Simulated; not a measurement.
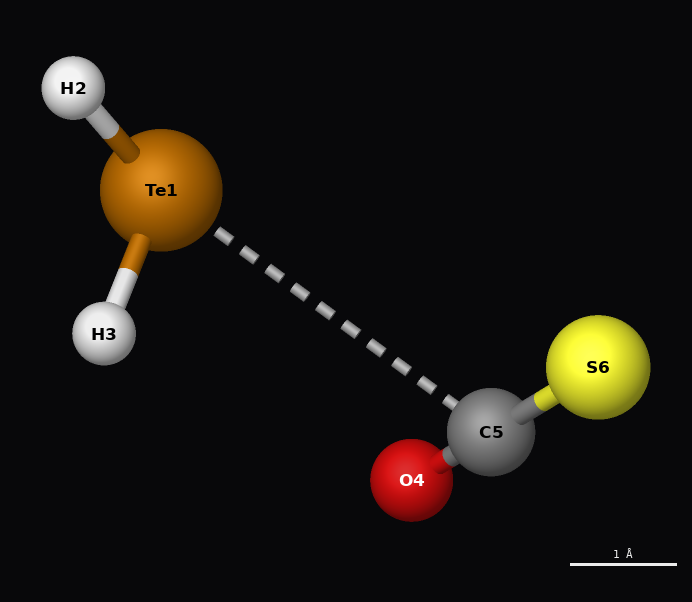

Two molecules or ions; the broken line marks their closest contact (measured against van der Waals radii). The geometry was computed by an optimisation with PBE0-D4/def2-TZVP. Program: an electronic-structure code.

Which two species are they?

Answer. H2Te and COS (`O=C=S.[TeH2]`).

How long is the contact?

Answer. Te1···C5 is 3.89 Å.

Give the counterpoise-corrected interaction energy (kJ/mol, monomers kept as in the pair) with CCSD(T)/CBS (MP2 limit from def2-TZVPPD and def2-QZVPPD plus CCSD(T) − MP2); B3LYP-D4/def2-TZVPPD; PBE-D4/def2-SVP; RHF-MP2 (frozen core)/def2-QZVPPD; ωB97X-V/def2-TZVPPD; ωB97M-V/def2-SVP; r2SCAN-D4/def2-TZVPPD.

```tsv
level	interaction energy (kJ/mol)
CCSD(T)/CBS (MP2 limit from def2-TZVPPD and def2-QZVPPD plus CCSD(T) − MP2)	−5.9
B3LYP-D4/def2-TZVPPD	−7.1
PBE-D4/def2-SVP	−6.4
RHF-MP2 (frozen core)/def2-QZVPPD	−6.8
ωB97X-V/def2-TZVPPD	−5.5
ωB97M-V/def2-SVP	−5.4
r2SCAN-D4/def2-TZVPPD	−5.2
```

Timing: 18 of the runs behind this (inputs of 3 to 6 atoms) took 0.2 to 6 s of wall time each (median 1.2 s), on 4 threads of Intel Xeon 6975P-C. The hosts were shared, so the times are rough. The program was a development build.
